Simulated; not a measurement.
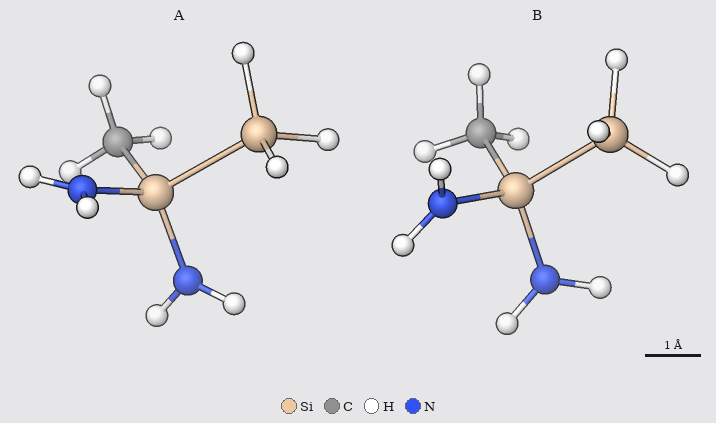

Two geometries of CH10N2Si2, drawn at one scale. One is the start of a relaxation, the other its converged end. Style: ball-and-stick. Shown from a free direction.

Theory: RKS PBE-D4/6-31G. (no spin polarisation; force threshold 0.02 eV/Å; at most 40 steps)

Question: Which geometry has the lower energy?

Answer: Structure A is the relaxed one. The run prepares the start of a later molecular dynamics calculation, from a guessed geometry. An H atom moves most after the best rigid fit: 1.29 Å. By element the largest moves are H 1.29 Å, N 0.26 Å, C 0.22 Å, Si 0.13 Å. Among the contacts that change: Si–Si 2.218 → 2.372 Å, H–Si 1.460 → 1.518 Å, C–Si 1.870 → 1.915 Å, H–N 1.060 → 1.016 Å. Among the angles between lasting bonds that change: N–Si–N 109.5° → 117.3°, H–N–H 120.0° → 114.4°, C–Si–N 109.5° → 104.3°. Among other motions, groups turn about N–Si by about 70°, N–Si by about 45°, Si–Si by about 40°. After 20 accepted moves (22 points after the start) the energy has fallen by 76.4 kJ/mol. The largest force component goes from 2.2 to 0.016 eV/Å. The line search rejected the trial steps at points 7, 9 of the run, counted from 0. The forces were under the threshold at step 11 (counted from 0), but the run went on from there. Cost: 87 s on 1 thread of Intel(R) Xeon(R) Platinum 8488C (Sapphire Rapids), with other jobs on the host, peak memory 0.17 GiB.

Limits of the set-up: the basis has no polarisation functions, which atoms past neon need.
